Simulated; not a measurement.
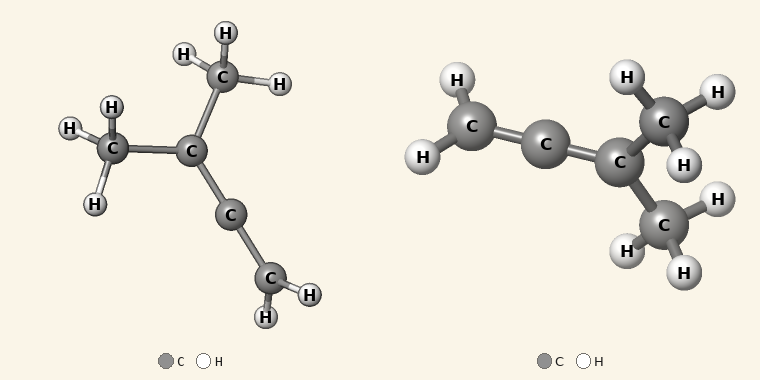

Two views of one molecule.

The computed structure is the end point of a PBE0-D4/def2-TZVP optimisation.

Count the atoms of each element.

C5H8, 13 atoms: 5 carbon and 8 hydrogen.

What is the point group of this geometry?

C2v.

Does it have rings?

It has no ring.

How many sets of symmetry-equivalent atoms are there?

7: 1 C, 1 C, 1 C, 2 C, 2 H, 4 H, 2 H.

The parts below concern this one geometry. Atoms keep their numbers from picture to picture.

## Dipole moment

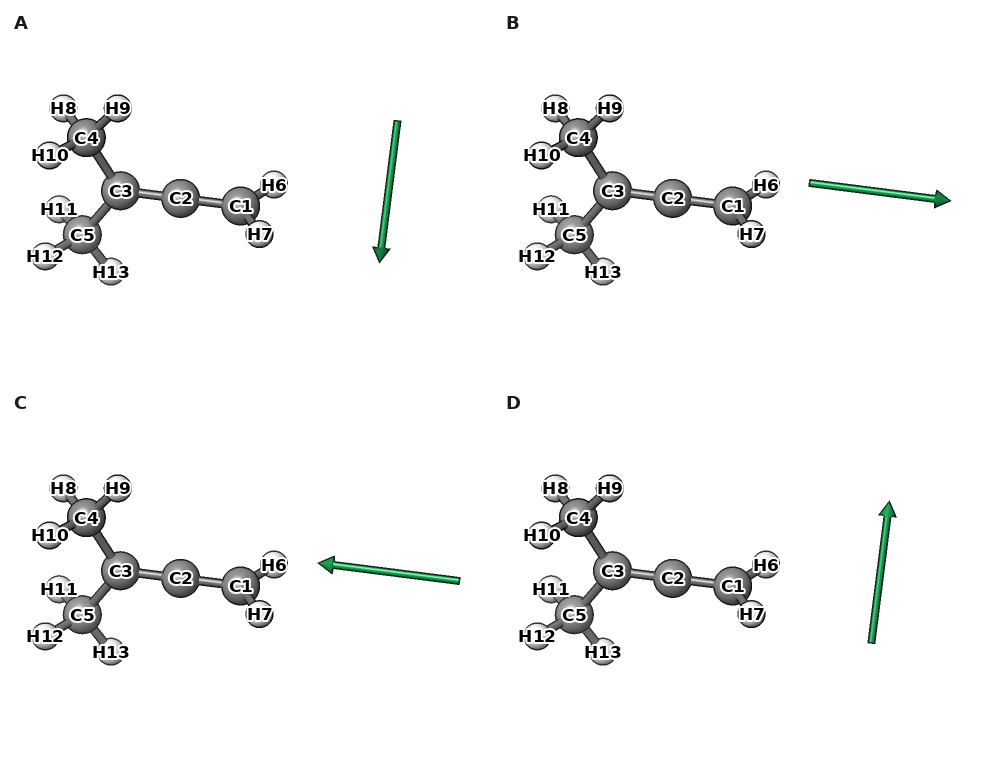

The same molecule four times, each with an arrow. Properties computed with RKS PBE0-D4/def2-TZVP.

Which arrow points along the dipole moment, from the negative to the positive end?

C. The dipole moment is 0.63 D; it points from the side of H6, H7 to the side of H8, H10, H11, H12 (the outermost atoms at the two ends).

## Charges

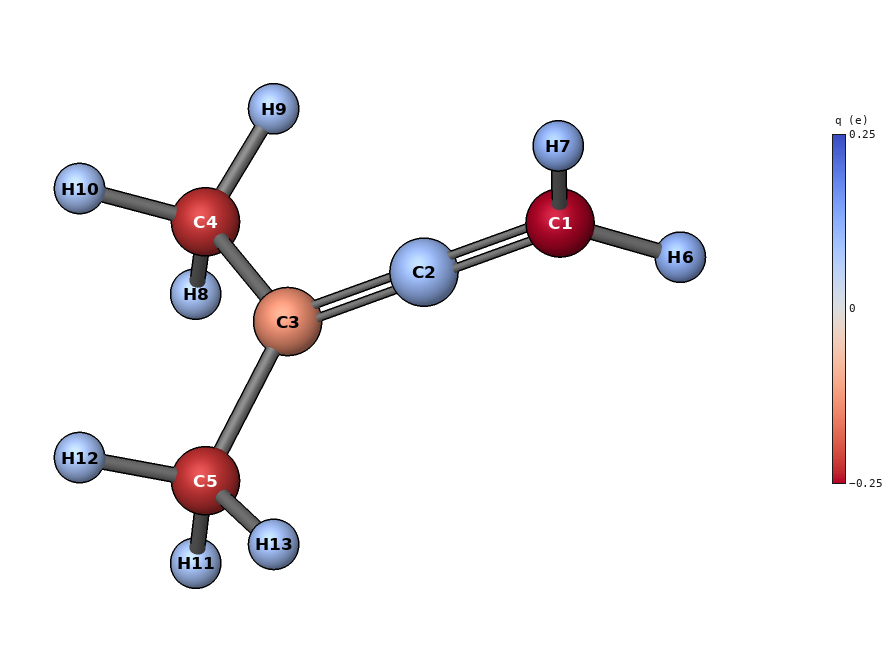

Atoms are coloured by their Mulliken charges. Method: RKS B3LYP-D4/def2-TZVPP.

Which atom carries the highest charge (most positive or least negative)?

H6, H7 (0.11 e).

And the lowest?

C1 (−0.25 e).

Give the Mulliken charges atom by atom.

| atom | value (e) |
| --- | --- |
| C1 | −0.25 |
| C2 | 0.10 |
| C3 | −0.13 |
| C4 | −0.23 |
| C5 | −0.23 |
| H6 | 0.11 |
| H7 | 0.11 |
| H8 | 0.08 |
| H9 | 0.09 |
| H10 | 0.08 |
| H11 | 0.08 |
| H12 | 0.08 |
| H13 | 0.09 |

## Thermal motion

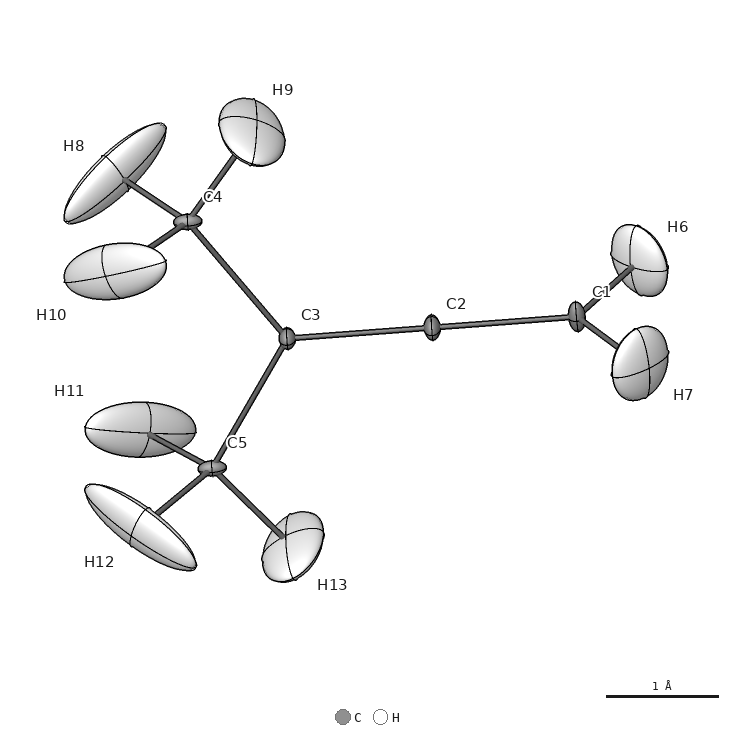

Displacement ellipsoids at the 50 % level, from the internal vibrations of the free molecule (harmonic, no overall translation or rotation; no half-axis is drawn under 0.075 Å). Vibrations computed with RKS PBE0-D4/def2-TZVP. Temperature: 600 K.

List U_eq and the three principal root-mean-square amplitudes for each kind of atom.

```json
{"atom": "C1", "U_eq (Å²)": "0.0049", "rms amplitudes (Å)": "0.043, 0.054, 0.099"}
{"atom": "C2", "U_eq (Å²)": "0.0051", "rms amplitudes (Å)": "0.037, 0.073, 0.093"}
{"atom": "C3", "U_eq (Å²)": "0.0038", "rms amplitudes (Å)": "0.037, 0.063, 0.078"}
{"atom": "C4, C5", "U_eq (Å²)": "0.0036", "rms amplitudes (Å)": "0.037, 0.049, 0.083"}
{"atom": "H6, H7", "U_eq (Å²)": "0.0343", "rms amplitudes (Å)": "0.083, 0.206, 0.231"}
{"atom": "H8, H10, H11, H12", "U_eq (Å²)": "0.0673", "rms amplitudes (Å)": "0.090, 0.163, 0.409"}
{"atom": "H9, H13", "U_eq (Å²)": "0.0599", "rms amplitudes (Å)": "0.086, 0.201, 0.363"}
```

Mulliken values depend strongly on the basis set and can even reverse the polarity of a bond.

Wall times with 13 atoms in the input: B3LYP-D4/def2-TZVPP single point, 4.6 s; PBE0-D4/def2-TZVP relaxation, 21 s; PBE0-D4/def2-TZVP vibrational analysis, 2.8 min. They ran on 4 threads of Arm Neoverse V1. Launch command: `dft run in.yaml --threads 4 --pin off --events-out ev --progress --plain --max-ram 10444MiB`. This isn't a like-for-like benchmark. The hosts were shared with other jobs. The program was a development build.
